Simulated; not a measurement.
# PtF2: what a guessed cell relaxes into, part 3 of 3

Aim: relax a trial structure of PtF2 and see where it ends.

DFT PBE, scalar-relativistic, plane waves, PAW.

## Step 5: Full relaxation

The end of the coarse run is made exact in the group found at a tolerance of 0.06 Å and reduced to its primitive cell.

input.yaml

```yaml
crystal:
  lattice:
    - [0.0, 2.7432825113, 2.7432825113]
    - [2.7432825113, 0.0, 2.7432825113]
    - [2.7432825113, 2.7432825113, 0.0]
  atoms:
    - { symbol: Pt, position: [0.0, 0.0, 0.0], spin: 1.51 }
    - { symbol: F, position: [0.25, 0.25, 0.25], spin: 0.25 }
    - { symbol: F, position: [0.75, 0.75, 0.75], spin: 0.25 }
basis:
  ecutwfc: 420
kpoints:
  mp_grid: { grid: [14, 14, 14] }
hamiltonian:
  xc: pbe
scf:
  occupations: { method: gaussian, width: 0.1 }
output:
  forces: true
  stress: true
  eigenvalues: true
  populations: true
  write_density: true
  write_potential: true
  elf: true
  volumetric_format: npy
magnetization:
  spin_polarized: true
relax:
  adjacent_minimum: "off"
  f_tol: 0.01
  max_steps: 80
  cell: { stress_tol: 0.05 }
```

Started as:

```console
> dft run input.yaml --threads 1 --pin off --max-ram 2560MiB --backend cpu --events-out ev --progress --plain --runs-dir out
```

The program printed (excerpt; [...] marks lines left out):

```text
Warning: RAYON_NUM_THREADS=1 ignored (pool sized by the plan → 1); use --threads N
[...]
Pseudopotentials: kind: paw
Pseudopotential: Pt, paw, valence charge 18, recommended cutoff 420 eV (normal), Pt.paw
Pseudopotential: F, paw, valence charge 7, recommended cutoff 420 eV (normal), F.paw
Functional definition: PBE
[...]
Crystal: 3 atoms, lattice volume = 41.290 Å³
[...]
    - [2.7432825113, 0.0, 2.7432825113]
    - [2.7432825113, 2.7432825113, 0.0]
  atoms:
    - { symbol: Pt, position: [0.0, 0.0, 0.0] }
    - { symbol: F, position: [0.24999999999999997, 0.24999999999999997, 0.24999999999999997] }
    - { symbol: F, position: [0.7499999999999999, 0.7499999999999999, 0.7499999999999999] }
--- Löwdin populations: 3 sites ---
  site symbol       q [e]    m [muB]
     0     Pt     16.8907     1.5147
     1      F      7.5035     0.2386
     2      F      7.5035     0.2386
  spilling = 0.003198 (of n_electrons = 32.000000)
```

It took 28 s on 1 thread of Arm Neoverse V1, shared host; peak memory 0.43 GiB.

Relaxation path:

```
step  energy from step 1 (eV/cell)  largest force component (eV/Å)  pressure (GPa)  volume (Å³)
   1                        0.0000                          0.0000           -0.01        41.29
   2                        0.0000                          0.0000           -0.01        41.29
```

Step 1 is the start. Step 2 repeats the geometry before it on a plane-wave basis chosen anew for that cell, so its energy need not be comparable with the rows above.

Lengths and angles in the start's conventional setting:

|  | before | after | change |
| --- | --- | --- | --- |
| a (Å) | 5.487 | 5.487 | 0.0 % |
| b (Å) | 5.487 | 5.487 | 0.0 % |
| c (Å) | 5.487 | 5.487 | 0.0 % |
| volume (Å³/atom) | 13.76 | 13.76 | 0.0 % |
| shortest distance (Å) | 2.376 | 2.376 | 0.0 % |
| space group (0.01 Å) | Fm-3m | Fm-3m | same |

The run keeps the 48 symmetry operations of the start, so it could not have lowered the symmetry.

Per atom:

```
atom  moment in the atom's sphere (μB)  Löwdin electrons
 Pt1                              1.37             16.89
  F2                              0.23              7.50
  F3                              0.23              7.50
```

The maps below are laid out on this run's own conventional cell (a, b, c = 5.487, 5.487, 5.487 Å).

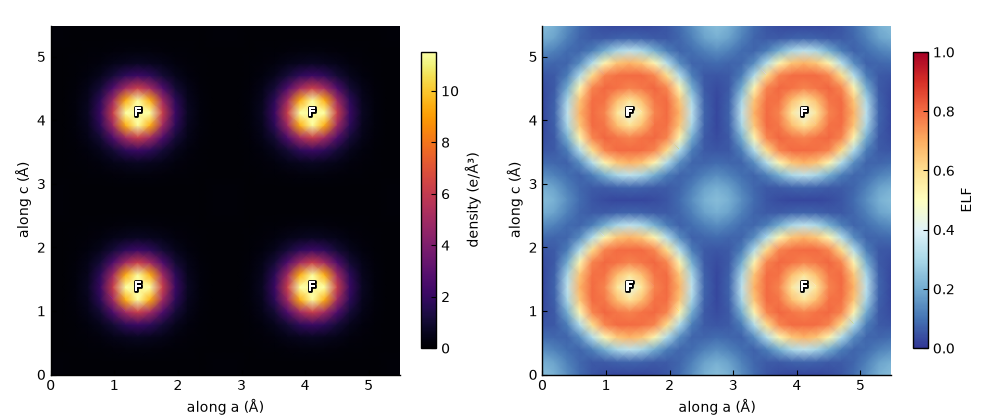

Density (left) and ELF (right) in a lattice plane of the grid's cell (edges 5.49 and 5.49 Å, at 0.250 of the third edge), which holds F. Only atoms in the plane are labelled; the density scale stops at 11.51 e/Å³. Both are smooth fields of the valence electrons: close to the nuclei they are not physical.

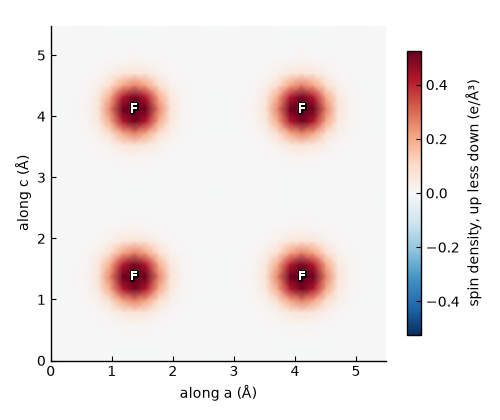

Spin density in a lattice plane of the grid's cell (edges 5.49 and 5.49 Å, at 0.250 of the third edge), which holds F.

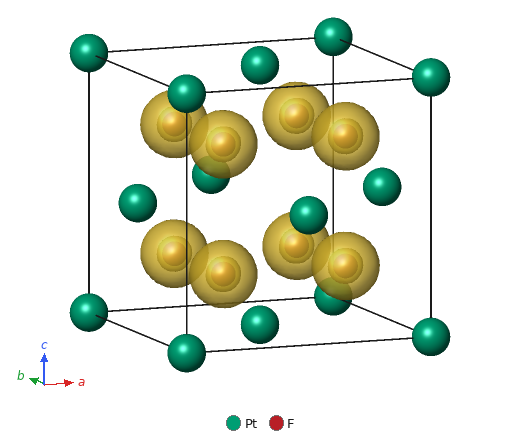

Surface of ELF = 0.75, drawn in one cell.

The highest ELF values outside the cores: 0.81 in the shell around F, 0.6 Å from F.

## Step 6: A run with other settings

Edit input.yaml of step 5 so:

```diff
@@ -14,20 +14,11 @@
 hamiltonian:
-  xc: pbe
+  xc: gga
 scf:
   occupations: { method: gaussian, width: 0.1 }
+  max_iter: 75
 output:
   forces: true
+  eigenvalues: true
   stress: true
-  eigenvalues: true
-  populations: true
-  write_density: true
-  write_potential: true
-  elf: true
-  volumetric_format: npy
 magnetization:
   spin_polarized: true
-relax:
-  adjacent_minimum: "off"
-  f_tol: 0.01
-  max_steps: 80
-  cell: { stress_tol: 0.05 }
```

Started as:

```console
> dft run input.yaml --threads 1 --pin off --max-ram 2560MiB --backend cpu --events-out ev --progress --plain --runs-dir out
```

The program printed:

```text
Error: YAML parse error: error: line 15 column 7: hamiltonian.xc: unknown variant `gga`, expected one of `lda`, `lda-pw`, `pw92`, `pbe`, `pbesol`, `rpbe`, `revpbe`, `blyp`, `pbe0`, `revpbe0`, `b3lyp`, `b3lyp5`, `hse06`, `wpbeh`, `hiss`, `lc_wpbe`, `cam_b3lyp`, `hf`, `r2scan`, `r2scanh`, `r2scan0`, `r2scan50`
  --> <input>:15:7
   |
13 |   mp_grid: { grid: [14, 14, 14] }
14 | hamiltonian:
15 |   xc: gga
   |       ^ hamiltonian.xc: unknown variant `gga`, expected one of `lda`, `lda-pw`, `pw92`, `pbe`, `pbesol`, `rpbe`, `revpbe`, `blyp`, `pbe0`, `revpbe0`, `b3lyp`, `b3lyp5`, `hse06`, `wpbeh`, `hiss`, `lc_wpbe`, `cam_b3lyp`, `hf`, `r2scan`, `r2scanh`, `r2scan0`, `r2scan50`
16 | scf:
17 |   occupations: { method: gaussian, width: 0.1 }
   |
```

Wall time 0.02 s (1 thread of Arm Neoverse V1, shared host); peak memory 0.021 GiB.

## Step 7: What went wrong

Nothing was computed: the input was turned down at the start. It says: «line 15 column 7: hamiltonian.xc: unknown variant `gga`, expected one of `lda`, `lda-pw`, `pw92`, `pbe`, `pbesol`, `rpbe`, `revpbe`, `blyp`, ...»

The suspect setting: hamiltonian.xc is gga. The method's name matches nothing in the program's list.

Remedy: set hamiltonian.xc to pbe. Any name on the list would pass the check; a listed functional of a like name need not be the same functional.

## Step 8: Outcome

This closing draws on all 3 parts. Changes of volume or cell count from the first structure of part 1.

| quantity | value |
| --- | --- |
| symmetry at the end (tolerance 0.05 Å) | space group Fm-3m (No. 225) |
| conventional cell | a = 5.487 Å, b = 5.487 Å, c = 5.487 Å, α = 90.00°, β = 90.00°, γ = 90.00° |
| volume | 13.76 Å³/atom |
| energy over the elements (uncorrected; H, N, O, F and Cl as molecules) | -0.39 eV/atom |
| gap on the mesh | none (metal) |
| total moment | 2.00 μB/cell |

The space group Fm-3m (No. 225) is kept, and the volume per atom grows by 16.6 % from the first guess. A negative formation energy is needed for stability but isn't enough; other structures and compounds were not set against it here. No finished test with a distortion of lower symmetry is shown, so the end may be a saddle point. The runs treat Pt without spin-orbit coupling. Other magnetic orders were not searched.
